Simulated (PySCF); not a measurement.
**C5H8O (4-pentenal): levels of theory compared**

We compute a comparison of 6 runs (HF/STO-3G, HF/3-21G, HF/def2-SVP, B3LYP/6-31G*, PBE0/def2-SVP, BP86/def2-SVPD) of C5H8O (4-pentenal). 

The results are computed with PySCF 2.14.0.

### Step 1. Starting point

The species is C5H8O (14 atoms), meant as a singlet with charge 0. SMILES: `C=CCCC=O`. The shape is that of a GFN2-xTB optimisation. This is one conformer, not always the lowest.

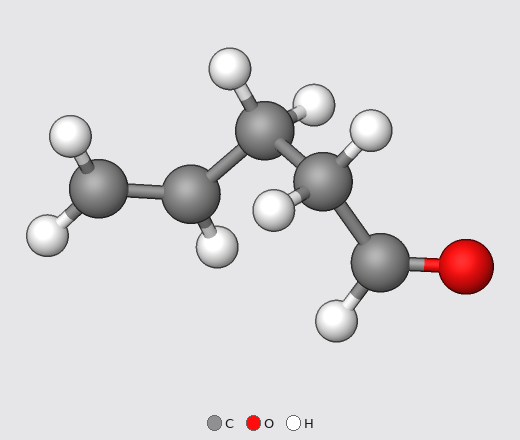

Viewed from a chosen angle; carbon grey, oxygen red, hydrogen white.

### Step 2. Energy and gradient at HF/STO-3G (run 1)

calc.py

```python
from pyscf import gto, scf

system = gto.M(
    atom='''
C   -0.537160  -2.186710  -0.265600
C   -0.239560  -1.108680   0.435210
C    0.861150  -0.158300   0.079070
C    0.333670   1.151120  -0.542960
C   -0.497890   1.928080   0.434080
O   -0.221440   3.009110   0.871450
H    0.014140  -2.457490  -1.151620
H   -1.337720  -2.848640   0.017420
H   -0.805130  -0.866760   1.325180
H    1.440450   0.087430   0.972090
H    1.528620  -0.629390  -0.644960
H    1.175470   1.766230  -0.865870
H   -0.288480   0.905300  -1.406830
H   -1.426120   1.408690   0.743330
''',
    spin=0,
    max_memory=1860,
    verbose=3,
    charge=0,
    basis='sto-3g',
)

hf = scf.RHF(system)
hf.conv_tol = 1e-10
hf.kernel()
if not hf.converged:
    hf = hf.newton().run(hf.mo_coeff, hf.mo_occ)

energy = hf.e_tot
print(f'total energy: {energy:.8f} hartree')
grad = hf.nuc_grad_method().kernel()
hf.analyze()
```

Run with:

```bash
$ OMP_NUM_THREADS=1 python calc.py
```

Standard output:

```text
converged SCF energy = -265.455111409582
[... 12 lines left out ...]
MO #3   energy= -11.0617641001484  occ= 2
[... 6 lines left out ...]
MO #10  energy= -0.854354498459453 occ= 2
[... 6 lines left out ...]
MO #17  energy= -0.52350987494739  occ= 2
[... 6 lines left out ...]
MO #24  energy= 0.293655039572156  occ= 0
[... 6 lines left out ...]
MO #31  energy= 0.700550540784739  occ= 0
[... 6 lines left out ...]
MO #38  energy= 1.0368664136056    occ= 0
[... 15 lines left out ...]
Dipole moment(X, Y, Z, Debye): -0.08684, -1.49885, -0.72444
```

It took 7.2 s on 1 thread of Intel Xeon at 2.50GHz (Skylake/Cascade Lake), shared host; peak memory 0.12 GiB.

### Step 3. Energy and forces at HF/3-21G (run 2)

run.py

```python
import pyscf.grad
from pyscf import gto, scf

system = gto.M(
    atom=[
    ('C', (-0.537160, -2.186710, -0.265600)),
    ('C', (-0.239560, -1.108680, 0.435210)),
    ('C', (0.861150, -0.158300, 0.079070)),
    ('C', (0.333670, 1.151120, -0.542960)),
    ('C', (-0.497890, 1.928080, 0.434080)),
    ('O', (-0.221440, 3.009110, 0.871450)),
    ('H', (0.014140, -2.457490, -1.151620)),
    ('H', (-1.337720, -2.848640, 0.017420)),
    ('H', (-0.805130, -0.866760, 1.325180)),
    ('H', (1.440450, 0.087430, 0.972090)),
    ('H', (1.528620, -0.629390, -0.644960)),
    ('H', (1.175470, 1.766230, -0.865870)),
    ('H', (-0.288480, 0.905300, -1.406830)),
    ('H', (-1.426120, 1.408690, 0.743330)),
],
    basis='3-21g',
    verbose=4,
    max_memory=1860,
)

calc0 = scf.RHF(system)
calc0.conv_tol = 1e-10
calc0.kernel()
if not calc0.converged:
    calc0 = calc0.newton().run(calc0.mo_coeff, calc0.mo_occ)

energy = calc0.e_tot
print('E(%s) = %.9f' % ('HF', energy))
grad = calc0.Gradients().kernel()
calc0.analyze()
```

Run with:

```bash
$ OMP_NUM_THREADS=1 python run.py
```

Standard output:

```text
PySCF version 2.14.0

[... 93 lines left out ...]
DFT Exchange-Correlation Energy =      -36.845536912815930
[... 15 lines left out ...]
MO #14  energy= -0.659914240138811 occ= 2
[... 13 lines left out ...]
MO #28  energy= 0.302875750435431  occ= 0
[... 13 lines left out ...]
MO #42  energy= 0.96888273365564   occ= 0
[... 13 lines left out ...]
MO #56  energy= 1.36743996393578   occ= 0
[... 13 lines left out ...]
MO #70  energy= 3.50927900465811   occ= 0
[... 87 lines left out ...]
Dipole moment(X, Y, Z, Debye): -0.17135, -2.69601, -1.22781
```

It took 8.4 s on 1 thread of Intel Xeon at 2.50GHz (Skylake/Cascade Lake), shared host; peak memory 0.14 GiB.

### Step 4. Energy and forces at HF/def2-SVP (run 3)

start.xyz

```xyz
14
C5H8O
C     -0.537160    -2.186710    -0.265600
C     -0.239560    -1.108680     0.435210
C      0.861150    -0.158300     0.079070
C      0.333670     1.151120    -0.542960
C     -0.497890     1.928080     0.434080
O     -0.221440     3.009110     0.871450
H      0.014140    -2.457490    -1.151620
H     -1.337720    -2.848640     0.017420
H     -0.805130    -0.866760     1.325180
H      1.440450     0.087430     0.972090
H      1.528620    -0.629390    -0.644960
H      1.175470     1.766230    -0.865870
H     -0.288480     0.905300    -1.406830
H     -1.426120     1.408690     0.743330
```

run.py

```python
from pyscf import gto, scf

mol = gto.M(
    atom='start.xyz',
    max_memory=1860,
    verbose=3,
    basis='def2-svp',
)

calc0 = scf.RHF(mol)
calc0.conv_tol = 1e-10
calc0.kernel()
if not calc0.converged:
    calc0 = calc0.newton().run(calc0.mo_coeff, calc0.mo_occ)

e_final = calc0.e_tot
print('E(%s) = %.9f' % ('HF', e_final))
grad = calc0.nuc_grad_method().kernel()
calc0.analyze()
```

Run with:

```bash
$ OMP_NUM_THREADS=1 python run.py
```

Standard output:

```text
converged SCF energy = -268.625426575517
[... 28 lines left out ...]
MO #19  energy= -0.5289162247443   occ= 2
[... 20 lines left out ...]
MO #40  energy= 0.584422733025053  occ= 0
[... 20 lines left out ...]
MO #61  energy= 1.03029799611373   occ= 0
[... 20 lines left out ...]
MO #82  energy= 1.99120460776108   occ= 0
[... 20 lines left out ...]
MO #103 energy= 2.69893389277639   occ= 0
[... 20 lines left out ...]
MO #124 energy= 4.03639650594108   occ= 0
[... 15 lines left out ...]
Dipole moment(X, Y, Z, Debye): -0.17790, -2.80203, -1.26232
```

Wall time 56 s (1 thread of Intel Xeon at 2.50GHz (Skylake/Cascade Lake), shared host); peak memory 0.34 GiB.

Runs 4 to 5 aren't shown in full; the table further down has their settings and results.

### Step 5. Energy and forces at BP86/def2-SVPD (run 6)

input.py

```python
# 4-pentenal
import pyscf.grad
from pyscf import gto, dft

mol = gto.Mole()
mol.atom = '''
C     -1.015085    -4.132283    -0.501911
C     -0.452703    -2.095102     0.822428
C      1.627338    -0.299144     0.149421
C      0.630545     2.175302    -1.026046
C     -0.940876     3.643543     0.820292
O     -0.418461     5.686394     1.646802
H      0.026721    -4.643983    -2.176246
H     -2.527924    -5.383149     0.032919
H     -1.521475    -1.637939     2.504227
H      2.722056     0.165219     1.836984
H      2.888673    -1.189375    -1.218798
H      2.221316     3.337691    -1.636257
H     -0.545148     1.710769    -2.658523
H     -2.694976     2.662038     1.404690
'''
mol.max_memory = 1860
mol.verbose = 4
mol.basis = 'def2-svpd'
mol.unit = 'bohr'
mol.build()

calc0 = dft.RKS(mol)
calc0.xc = 'bp86'
calc0.grids.level = 5
calc0.conv_tol = 1e-10
calc0.kernel()
if not calc0.converged:
    calc0 = calc0.newton().run(calc0.mo_coeff, calc0.mo_occ)

e_final = calc0.e_tot
print('E = %.10f Eh' % e_final)
grad = calc0.Gradients().kernel()
calc0.analyze()
```

Run with:

```bash
$ OMP_NUM_THREADS=1 python input.py
```

Standard output:

```text
PySCF version 2.14.0

[... 133 lines left out ...]
MO #22  energy= -0.252388578066073 occ= 2
[... 32 lines left out ...]
MO #55  energy= 0.302838592763994  occ= 0
[... 32 lines left out ...]
MO #88  energy= 0.562169538733598  occ= 0
[... 32 lines left out ...]
MO #121 energy= 1.12222646378508   occ= 0
[... 32 lines left out ...]
MO #154 energy= 1.98793425636316   occ= 0
[... 32 lines left out ...]
MO #187 energy= 3.66904779949381   occ= 0
[... 204 lines left out ...]
Dipole moment(X, Y, Z, Debye):  0.04025, -2.47072, -1.18666
```

Wall time 4.9 min (1 thread of Intel Xeon at 2.50GHz (Skylake/Cascade Lake), shared host); peak memory 2.7 GiB.

### Step 6. All runs side by side

| run | level | Cartesian functions | integration grid | energy (Eh) | dipole moment (D) | HOMO energy (eV) | LUMO energy (eV) | wall time |
| --- | --- | --- | --- | --- | --- | --- | --- | --- |
| 1 | HF/STO-3G | no | – | -265.455111 | 1.67 | -8.60 | 7.99 | 7.2 s |
| 2 | HF/3-21G | no | – | -267.321045 | 2.97 | -10.16 | 4.33 | 8.4 s |
| 3 | HF/def2-SVP | no | – | -268.625427 | 3.08 | -10.26 | 3.85 | 56 s |
| 4 | B3LYP/6-31G* (Cartesian functions) | yes | 5 | -270.530106 | 2.58 | -6.74 | -0.58 | 1.9 min |
| 5 | PBE0/def2-SVP | no | 5 | -270.011535 | 2.58 | -7.18 | -0.54 | 3.5 min |
| 6 | BP86/def2-SVPD | no | 5 | -270.342263 | 2.74 | -5.94 | -2.13 | 4.9 min |

### Step 7. What came out

| quantity | value |
| --- | --- |
| run 6: total energy | -270.34226 Eh |
| run 6: dipole moment | 2.74 D |
| run 6: HOMO energy | -5.94 eV |
| run 6: LUMO energy | -2.13 eV |
| run 6: HOMO–LUMO gap | 3.81 eV |
| run 6: largest force on an atom | 1.832 eV/Å |

In words: The dipole moment (its size) runs from 1.67 D (HF/STO-3G) to 3.08 D (HF/def2-SVP). The HOMO–LUMO gap runs from 3.81 eV (BP86/def2-SVPD) to 16.59 eV (HF/STO-3G). The two ends differ in method and basis. Totals of different functionals can't be ranked against each other. In run 1 the basis is minimal, so the values are rough. All runs together took 12 min, the longest 4.9 min.
